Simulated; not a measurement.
# Molecular dynamics of C2H3FN (charge −1) (part 3 of 3)

Continued. System: C2H3FN, charge −1, SMILES [F-].CC#N. Method: RKS PBE0-D4/def2-SVPD.

Geometry of the input (Å):
```
F  -0.1864  -0.0339  -2.3861
C  -0.2971  -0.2245  0.1680
C  0.6933  0.4670  0.9335
N  1.5073  1.0368  1.5286
H  -1.2922  0.1383  0.4420
H  -0.1819  -0.0873  -1.0665
H  -0.2430  -1.2963  0.3804
```

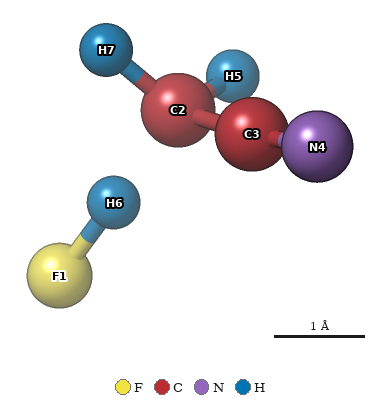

**Figure 1.** The geometry at step 62 of the log (ball-and-stick view, seen at a tilt; atoms are numbered from 1 in the order of the input).

Trajectory as extended XYZ, continued:
```
7
Properties=species:S:1:pos:R:3:forces:R:3 step=45 time_fs=45.0 energy=-6319.07290 temperature=88.8
F    -0.2308   -0.0659   -2.4412   -0.1193  -0.0673  -0.2835
C    -0.2613   -0.1911    0.1148    0.4087  -0.7681   2.2363
C     0.7159    0.4809    0.9675    0.7598   0.4488  -0.1661
N     1.5152    1.0389    1.6222   -1.0018  -0.6951  -0.6684
H    -1.2361    0.1688    0.4248   -0.6402   0.0411   0.1912
H    -0.2454   -0.1187   -1.0148    0.6959   0.6110  -1.3864
H    -0.2021   -1.2873    0.3141   -0.1032   0.4295   0.0769
7
Properties=species:S:1:pos:R:3:forces:R:3 step=46 time_fs=46.0 energy=-6319.09286 temperature=118.8
F    -0.2317   -0.0664   -2.4402   -0.0999  -0.0539  -0.2899
C    -0.2605   -0.1893    0.1150    0.1180  -0.7496   2.2384
C     0.7182    0.4799    0.9624    0.8573   0.6318   0.1379
N     1.5137    1.0386    1.6248   -1.1242  -0.8100  -0.8398
H    -1.2508    0.1621    0.4185   -0.2891   0.0056   0.1139
H    -0.2309   -0.1103   -1.0134    0.6171   0.5395  -1.3818
H    -0.2034   -1.2851    0.3207   -0.0792   0.4367   0.0213
7
Properties=species:S:1:pos:R:3:forces:R:3 step=47 time_fs=47.0 energy=-6319.13399 temperature=179.9
F    -0.2325   -0.0669   -2.4392   -0.0715  -0.0348  -0.2614
C    -0.2596   -0.1882    0.1171   -0.1867  -0.5094   1.8777
C     0.7213    0.4794    0.9574    0.7743   0.6885   0.3503
N     1.5114    1.0378    1.6269   -1.0828  -0.8097  -0.8929
H    -1.2684    0.1555    0.4133    0.1339  -0.0376   0.0124
H    -0.2105   -0.0967   -1.0252    0.4732   0.4057  -1.0685
H    -0.2054   -1.2788    0.3274   -0.0405   0.2973  -0.0175
7
Properties=species:S:1:pos:R:3:forces:R:3 step=49 time_fs=49.0 energy=-6319.18841 temperature=262.3
F    -0.2344   -0.0680   -2.4378    0.0198   0.0263  -0.1211
C    -0.2584   -0.1869    0.1252   -0.3860   0.2601   0.6609
C     0.7290    0.4800    0.9483    0.1125   0.4295   0.4165
N     1.5048    1.0346    1.6292   -0.5447  -0.4793  -0.6303
H    -1.2962    0.1411    0.4025    0.7052  -0.0139  -0.1086
H    -0.1581   -0.0596   -1.0750    0.0339   0.0179  -0.1693
H    -0.2100   -1.2600    0.3403    0.0592  -0.2406  -0.0482
7
Properties=species:S:1:pos:R:3:forces:R:3 step=50 time_fs=50.0 energy=-6319.18070 temperature=251.4
F    -0.2353   -0.0685   -2.4371    0.0808   0.0674  -0.0293
C    -0.2582   -0.1860    0.1303   -0.2084   0.5351   0.1170
C     0.7332    0.4809    0.9443   -0.3744   0.1689   0.2891
N     1.5008    1.0325    1.6296   -0.1237  -0.1999  -0.3572
H    -1.3010    0.1335    0.3957    0.7269   0.0717  -0.0973
H    -0.1302   -0.0399   -1.1044   -0.2072  -0.1820   0.1391
H    -0.2118   -1.2526    0.3460    0.1061  -0.4613  -0.0615
7
Properties=species:S:1:pos:R:3:forces:R:3 step=52 time_fs=52.0 energy=-6319.12512 temperature=167.0
F    -0.2370   -0.0694   -2.4359    0.2068   0.1509   0.1452
C    -0.2582   -0.1830    0.1405    0.5618   0.3852  -0.6045
C     0.7403    0.4829    0.9367   -1.2749  -0.3557  -0.0468
N     1.4929    1.0279    1.6299    0.7049   0.3639   0.2281
H    -1.2913    0.1216    0.3799    0.2430   0.3408   0.0436
H    -0.0825   -0.0072   -1.1576   -0.5982  -0.4843   0.3773
H    -0.2118   -1.2518    0.3555    0.1567  -0.4008  -0.1430
7
Properties=species:S:1:pos:R:3:forces:R:3 step=53 time_fs=53.0 energy=-6319.09265 temperature=117.6
F    -0.2378   -0.0698   -2.4352    0.2574   0.1823   0.2161
C    -0.2576   -0.1810    0.1449    0.9838   0.0137  -0.8201
C     0.7424    0.4835    0.9330   -1.5205  -0.5032  -0.1208
N     1.4895    1.0259    1.6302    0.9735   0.5482   0.4169
H    -1.2815    0.1199    0.3722   -0.1278   0.4717   0.1338
H    -0.0665    0.0028   -1.1791   -0.7178  -0.5665   0.3757
H    -0.2097   -1.2577    0.3584    0.1513  -0.1462  -0.2017
7
Properties=species:S:1:pos:R:3:forces:R:3 step=54 time_fs=54.0 energy=-6319.06797 temperature=80.4
F    -0.2383   -0.0700   -2.4344    0.2918   0.2007   0.2726
C    -0.2563   -0.1790    0.1488    1.2431  -0.3891  -0.9745
C     0.7434    0.4838    0.9291   -1.5514  -0.5188  -0.0616
N     1.4868    1.0243    1.6308    1.0806   0.6206   0.4736
H    -1.2729    0.1226    0.3658   -0.4107   0.5471   0.1981
H    -0.0573    0.0074   -1.1971   -0.7790  -0.5999   0.3404
H    -0.2061   -1.2651    0.3594    0.1258   0.1394  -0.2486
7
Properties=species:S:1:pos:R:3:forces:R:3 step=56 time_fs=56.0 energy=-6319.07089 temperature=84.2
F    -0.2390   -0.0702   -2.4323    0.2987   0.1900   0.3369
C    -0.2507   -0.1761    0.1539    0.8527  -0.8052  -1.1620
C     0.7417    0.4831    0.9215   -0.9832  -0.1624   0.4616
N     1.4836    1.0224    1.6329    0.8224   0.4397   0.1876
H    -1.2680    0.1437    0.3588   -0.2954   0.4135   0.1760
H    -0.0613   -0.0006   -1.2235   -0.7305  -0.5305   0.2510
H    -0.1958   -1.2736    0.3541    0.0354   0.4548  -0.2511
7
Properties=species:S:1:pos:R:3:forces:R:3 step=57 time_fs=57.0 energy=-6319.09072 temperature=113.6
F    -0.2392   -0.0702   -2.4310    0.2701   0.1613   0.3428
C    -0.2467   -0.1755    0.1552    0.2906  -0.7299  -1.2200
C     0.7395    0.4825    0.9180   -0.4997   0.1310   0.8322
N     1.4830    1.0219    1.6342    0.5462   0.2512  -0.0754
H    -1.2707    0.1608    0.3580    0.0382   0.2251   0.1091
H    -0.0740   -0.0124   -1.2329   -0.6293  -0.4369   0.2108
H    -0.1898   -1.2718    0.3477   -0.0161   0.3983  -0.1995
7
Properties=species:S:1:pos:R:3:forces:R:3 step=58 time_fs=58.0 energy=-6319.10790 temperature=139.7
F    -0.2392   -0.0701   -2.4295    0.2231   0.1200   0.3311
C    -0.2425   -0.1756    0.1554   -0.3039  -0.5028  -1.2670
C     0.7369    0.4819    0.9153   -0.0019   0.4195   1.1760
N     1.4827    1.0216    1.6355    0.2585   0.0595  -0.3372
H    -1.2731    0.1800    0.3582    0.3759   0.0145   0.0403
H    -0.0928   -0.0285   -1.2403   -0.4872  -0.3139   0.1764
H    -0.1840   -1.2662    0.3395   -0.0643   0.2032  -0.1194
7
Properties=species:S:1:pos:R:3:forces:R:3 step=60 time_fs=60.0 energy=-6319.11957 temperature=158.4
F    -0.2388   -0.0697   -2.4261    0.0912   0.0162   0.2610
C    -0.2352   -0.1766    0.1528   -1.0452   0.0788  -1.2979
C     0.7320    0.4821    0.9128    0.7072   0.7516   1.5103
N     1.4824    1.0210    1.6372   -0.1263  -0.1740  -0.6434
H    -1.2648    0.2170    0.3594    0.6401  -0.3006  -0.0282
H    -0.1426   -0.0682   -1.2503   -0.1258  -0.0192   0.1258
H    -0.1747   -1.2518    0.3205   -0.1412  -0.3529   0.0725
7
Properties=species:S:1:pos:R:3:forces:R:3 step=61 time_fs=61.0 energy=-6319.12002 temperature=159.2
F    -0.2386   -0.0694   -2.4242    0.0175  -0.0371   0.2080
C    -0.2327   -0.1772    0.1500   -1.0642   0.2185  -1.2512
C     0.7303    0.4830    0.9134    0.8161   0.7238   1.4232
N     1.4822    1.0205    1.6374   -0.1552  -0.1695  -0.6258
H    -1.2517    0.2318    0.3597    0.4888  -0.3543  -0.0131
H    -0.1703   -0.0890   -1.2534    0.0688   0.1307   0.1084
H    -0.1719   -1.2484    0.3115   -0.1717  -0.5120   0.1504
7
Properties=species:S:1:pos:R:3:forces:R:3 step=62 time_fs=62.0 energy=-6319.11857 temperature=156.4
F    -0.2383   -0.0692   -2.4221   -0.0541  -0.0858   0.1468
C    -0.2310   -0.1776    0.1461   -0.8515   0.1510  -1.1529
C     0.7293    0.4846    0.9151    0.7454   0.5588   1.1643
N     1.4819    1.0199    1.6371   -0.0645  -0.0789  -0.4882
H    -1.2339    0.2432    0.3598    0.1682  -0.3298   0.0345
H    -0.1973   -0.1087   -1.2554    0.2562   0.2686   0.0958
H    -0.1708   -1.2499    0.3040   -0.1996  -0.4840   0.1998
7
Properties=species:S:1:pos:R:3:forces:R:3 step=64 time_fs=64.0 energy=-6319.09434 temperature=119.4
F    -0.2379   -0.0690   -2.4179   -0.1713  -0.1559   0.0047
C    -0.2295   -0.1782    0.1357   -0.0945  -0.4060  -0.8219
C     0.7288    0.4887    0.9210    0.1989  -0.0608   0.2964
N     1.4813    1.0188    1.6359    0.3786   0.2843   0.0379
H    -1.1975    0.2574    0.3618   -0.6394  -0.1491   0.1725
H    -0.2423   -0.1390   -1.2569    0.5647   0.4764   0.0888
H    -0.1744   -1.2647    0.2950   -0.2370   0.0111   0.2216
7
Properties=species:S:1:pos:R:3:forces:R:3 step=65 time_fs=65.0 energy=-6319.07633 temperature=92.7
F    -0.2378   -0.0690   -2.4157   -0.2092  -0.1728  -0.0751
C    -0.2290   -0.1788    0.1295    0.1456  -0.6178  -0.5905
C     0.7290    0.4909    0.9245   -0.1504  -0.4087  -0.1741
N     1.4813    1.0184    1.6352    0.6332   0.4847   0.3257
H    -1.1866    0.2619    0.3649   -0.8517  -0.1033   0.2047
H    -0.2573   -0.1478   -1.2563    0.6671   0.5349   0.0966
H    -0.1796   -1.2734    0.2937   -0.2347   0.2829   0.2127
7
Properties=species:S:1:pos:R:3:forces:R:3 step=66 time_fs=66.0 energy=-6319.06776 temperature=79.8
F    -0.2378   -0.0690   -2.4136   -0.2300  -0.1760  -0.1597
C    -0.2283   -0.1800    0.1227    0.1373  -0.6251  -0.3119
C     0.7290    0.4927    0.9278   -0.4465  -0.6986  -0.5615
N     1.4817    1.0184    1.6347    0.8246   0.6366   0.5463
H    -1.1839    0.2654    0.3700   -0.7985  -0.1487   0.1733
H    -0.2660   -0.1515   -1.2548    0.7260   0.5587   0.1119
H    -0.1870   -1.2794    0.2944   -0.2128   0.4530   0.2016
7
Properties=species:S:1:pos:R:3:forces:R:3 step=68 time_fs=68.0 energy=-6319.08719 temperature=108.8
F    -0.2382   -0.0694   -2.4097   -0.2190  -0.1429  -0.3324
C    -0.2270   -0.1836    0.1088   -0.4115  -0.0577   0.3050
C     0.7279    0.4945    0.9330   -0.6303  -0.9193  -0.8515
N     1.4843    1.0196    1.6349    0.8087   0.6489   0.5906
H    -1.1986    0.2669    0.3842   -0.1355  -0.4033  -0.0526
H    -0.2624   -0.1429   -1.2484    0.7042   0.4996   0.1563
H    -0.2075   -1.2780    0.3014   -0.1166   0.3747   0.1848
7
Properties=species:S:1:pos:R:3:forces:R:3 step=69 time_fs=69.0 energy=-6319.10445 temperature=135.1
F    -0.2386   -0.0697   -2.4080   -0.1898  -0.1096  -0.4117
C    -0.2266   -0.1857    0.1020   -0.6870   0.3501   0.5742
C     0.7265    0.4943    0.9345   -0.4761  -0.8231  -0.7232
N     1.4865    1.0210    1.6357    0.5713   0.4890   0.3905
H    -1.2098    0.2626    0.3912    0.2063  -0.4892  -0.1829
H    -0.2503   -0.1312   -1.2431    0.6273   0.4194   0.1769
H    -0.2198   -1.2715    0.3077   -0.0520   0.1634   0.1763
7
Properties=species:S:1:pos:R:3:forces:R:3 step=71 time_fs=71.0 energy=-6319.13462 temperature=181.4
F    -0.2396   -0.0705   -2.4052   -0.0985  -0.0221  -0.5304
C    -0.2278   -0.1886    0.0901   -0.7923   0.9160   0.9433
C     0.7229    0.4921    0.9361    0.1441  -0.3567  -0.1136
N     1.4918    1.0245    1.6378   -0.1777  -0.0342  -0.2716
H    -1.2241    0.2398    0.3990    0.4635  -0.3979  -0.3379
H    -0.2092   -0.0968   -1.2272    0.3704   0.1781   0.1915
H    -0.2450   -1.2560    0.3250    0.0905  -0.2832   0.1188
7
Properties=species:S:1:pos:R:3:forces:R:3 step=72 time_fs=72.0 energy=-6319.14312 temperature=194.1
F    -0.2402   -0.0709   -2.4042   -0.0436   0.0259  -0.5644
C    -0.2293   -0.1891    0.0852   -0.5786   0.9235   1.0544
C     0.7212    0.4905    0.9367    0.4698  -0.0876   0.2327
N     1.4944    1.0263    1.6386   -0.5574  -0.3065  -0.6102
H    -1.2248    0.2222    0.3983    0.3356  -0.2221  -0.3384
H    -0.1827   -0.0764   -1.2165    0.2073   0.0311   0.1810
H    -0.2567   -1.2513    0.3356    0.1669  -0.3643   0.0448
7
Properties=species:S:1:pos:R:3:forces:R:3 step=73 time_fs=73.0 energy=-6319.14205 temperature=192.1
F    -0.2408   -0.0713   -2.4034    0.0125   0.0725  -0.5827
C    -0.2313   -0.1888    0.0812   -0.2134   0.7326   1.1333
C     0.7198    0.4888    0.9374    0.7139   0.1408   0.5205
N     1.4966    1.0279    1.6391   -0.8577  -0.5285  -0.8777
H    -1.2223    0.2026    0.3944    0.0650   0.0103  -0.2889
H    -0.1542   -0.0557   -1.2041    0.0344  -0.1206   0.1607
H    -0.2667   -1.2502    0.3466    0.2452  -0.3070  -0.0651
7
Properties=species:S:1:pos:R:3:forces:R:3 step=75 time_fs=75.0 energy=-6319.10721 temperature=139.8
F    -0.2419   -0.0720   -2.4029    0.1124   0.1465  -0.5924
C    -0.2354   -0.1867    0.0759    0.6381   0.1089   1.2522
C     0.7188    0.4858    0.9402    0.7849   0.3526   0.7563
N     1.4991    1.0299    1.6381   -1.0671  -0.7127  -1.0625
H    -1.2187    0.1659    0.3789   -0.5516   0.4564  -0.1342
H    -0.0978   -0.0192   -1.1749   -0.2943  -0.3896   0.1052
H    -0.2792   -1.2552    0.3655    0.3776   0.0380  -0.3244
7
Properties=species:S:1:pos:R:3:forces:R:3 step=76 time_fs=76.0 energy=-6319.08897 temperature=112.5
F    -0.2425   -0.0722   -2.4031    0.1487   0.1679  -0.5935
C    -0.2369   -0.1854    0.0747    0.8679  -0.0953   1.3286
C     0.7193    0.4848    0.9425    0.5865   0.3132   0.6715
N     1.4993    1.0302    1.6365   -0.9489  -0.6527  -0.9555
H    -1.2235    0.1531    0.3689   -0.6392   0.5626  -0.1019
H    -0.0730   -0.0059   -1.1587   -0.4257  -0.4830   0.0732
H    -0.2802   -1.2581    0.3709    0.4108   0.1875  -0.4225
7
Properties=species:S:1:pos:R:3:forces:R:3 step=77 time_fs=77.0 energy=-6319.08267 temperature=102.6
F    -0.2429   -0.0724   -2.4035    0.1726   0.1765  -0.5950
C    -0.2376   -0.1842    0.0746    0.8507  -0.1395   1.4218
C     0.7203    0.4840    0.9454    0.2564   0.1868   0.4631
N     1.4988    1.0301    1.6343   -0.6966  -0.4987  -0.7282
H    -1.2344    0.1457    0.3580   -0.4745   0.5563  -0.1235
H    -0.0524    0.0027   -1.1417   -0.5207  -0.5359   0.0347
H    -0.2773   -1.2592    0.3722    0.4120   0.2546  -0.4728
7
Properties=species:S:1:pos:R:3:forces:R:3 step=79 time_fs=79.0 energy=-6319.09611 temperature=122.3
F    -0.2435   -0.0724   -2.4054    0.1832   0.1574  -0.5942
C    -0.2373   -0.1820    0.0779    0.3216   0.1524   1.5367
C     0.7224    0.4826    0.9520   -0.5930  -0.2108  -0.1747
N     1.4967    1.0289    1.6285    0.0481  -0.0150  -0.0571
H    -1.2663    0.1460    0.3320    0.2957   0.3220  -0.2140
H    -0.0265    0.0045   -1.1073   -0.5751  -0.5018  -0.0848
H    -0.2601   -1.2543    0.3614    0.3195   0.0958  -0.4119
7
Properties=species:S:1:pos:R:3:forces:R:3 step=80 time_fs=80.0 energy=-6319.10540 temperature=136.8
F    -0.2437   -0.0723   -2.4068    0.1733   0.1340  -0.5850
C    -0.2366   -0.1808    0.0814    0.0416   0.3512   1.4973
C     0.7230    0.4818    0.9552   -0.9685  -0.3930  -0.4885
N     1.4955    1.0282    1.6255    0.4173   0.2301   0.2779
H    -1.2801    0.1515    0.3161    0.6310   0.1819  -0.2109
H    -0.0218   -0.0020   -1.0910   -0.5324  -0.4175  -0.1734
H    -0.2466   -1.2499    0.3498    0.2377  -0.0867  -0.3176
```

Key numbers:

| quantity | value |
| --- | --- |
| outcome | finished |
| mean temperature over the second half | 145 K |
| trajectory | 80 steps, 80 fs |
| ensemble | nve |
| temperature in the input | 300 K |
| time step | 1.0 fs |
| potential energy (last step) | −6319.1054 eV |
| mean-field energy (last step) | −6319.0262 eV |
| dispersion energy (last step) | −0.0792 eV |
| SCF solution under orbital rotations (last step) | stable |
| largest force (length of the vector) (last step) | 1.539 eV/Å |
| wall time | 63 s (CPU time 3.9 min) |
| peak memory | 0.41 GiB |

Remarks:

So short a trajectory is not equilibrated.

Hardware: 4 threads of Arm Neoverse V1. The host was shared, and the program was a development build.
